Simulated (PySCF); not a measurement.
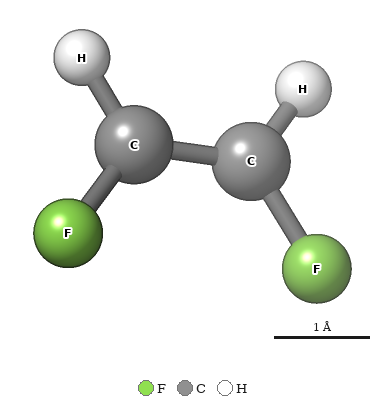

*The structure (ball-and-stick view, seen at a tilt).*

# Spin–spin coupling calculation of C2H2F2

- system: C2H2F2
- method: PBE0/def2-SVP indirect spin-spin coupling, non-relativistic, gas phase (PySCF 2.14.0)

The geometry comes from this level: GFN2-xTB. It belongs to a series of runs on one base structure; here: PBE0/def2-SVP; aux def2-universal-jkfit.

Input file:
```
{"job": {"kind": "j", "xc": "PBE0", "basis": "def2-SVP", "scf": {"aux": "def2-universal-jkfit"}}, "charge": 0, "multiplicity": 1}
F     -1.384483     1.050685     0.165048
C     -0.646943    -0.061373     0.135506
C      0.649153    -0.074612    -0.119832
F      1.365310     1.021884    -0.377527
H     -1.215087    -0.954748     0.342315
H      1.235171    -0.979845    -0.140787
```

The first line tells a small driver script what to run in PySCF; the rest is the geometry in Å.

Launch command:
```bash
OMP_NUM_THREADS=1 python <driver script> task.json out
```

Log:
```
final grid: 56368 points
cycle   1  E = -276.5049049387  dE =  4.863e-01  |g| = 5.507e-01  |ddm| = 2.508e+00
cycle   2  E = -276.4509180420  dE =  5.399e-02  |g| = 7.996e-01  |ddm| = 1.164e+00
cycle   3  E = -276.5545151948  dE = -1.036e-01  |g| = 5.424e-02  |ddm| = 7.399e-01
cycle   4  E = -276.5550785604  dE = -5.634e-04  |g| = 8.182e-03  |ddm| = 4.299e-02
cycle   5  E = -276.5550948152  dE = -1.625e-05  |g| = 2.981e-03  |ddm| = 1.058e-02
cycle   6  E = -276.5550968032  dE = -1.988e-06  |g| = 1.617e-04  |ddm| = 2.704e-03
cycle   7  E = -276.5550968099  dE = -6.670e-09  |g| = 4.864e-05  |ddm| = 1.741e-04
cycle   8  E = -276.5550968101  dE = -2.320e-10  |g| = 3.966e-05  |ddm| = 8.814e-05
cycle   9  E = -276.5550968105  dE = -3.667e-10  |g| = 3.104e-06  |ddm| = 3.950e-05
converged SCF energy = -276.5550968105

Indirect spin-spin couplings (Hz)
  i      j    bonds     total        FC       PSO       DSO        SD
  0 F    1 C    1   -429.336  -427.653    -0.669     0.795    -1.808
  0 F    2 C    2     54.856    64.019   -22.277    -0.247    13.360
  0 F    3 F    3     43.718    41.508   -34.599    -0.378    37.186
  0 F    4 H    2     94.028    90.933     7.055    -1.787    -2.172
  0 F    5 H    3     18.107    24.038    -4.339    -2.442     0.851
  1 C    2 C    1    254.370   257.522    -7.912     0.268     4.493
  1 C    3 F    2     54.793    63.964   -22.285    -0.248    13.361
  1 C    4 H    1    257.553   256.626    -0.461     1.049     0.339
  1 C    5 H    2     20.454    21.572    -0.665    -0.399    -0.054
  2 C    3 F    1   -429.376  -427.685    -0.673     0.795    -1.813
  2 C    4 H    2     20.480    21.598    -0.665    -0.399    -0.054
  2 C    5 H    1    257.418   256.490    -0.461     1.049     0.339
  3 F    4 H    3     18.041    23.974    -4.341    -2.441     0.849
  3 F    5 H    2     94.050    90.961     7.052    -1.785    -2.177
  4 H    5 H    3      1.630     2.051     0.439    -0.692    -0.168
```

Summary:

| quantity | value |
| --- | --- |
| outcome | converged |
| total energy | −276.555097 hartree |
| HOMO | −7.47 eV |
| LUMO | 0.60 eV |
| dipole moment | 2.26 D |
| hardware | 1 CPU thread, shared host |
| wall time | 3.2 s |
| peak memory | 0.35 GiB |

Notes:

Settings chosen away from the usual ones: PBE0/def2-SVP; aux def2-universal-jkfit.

Hardware: one thread of Arm Neoverse V1. The machine was shared with other jobs.
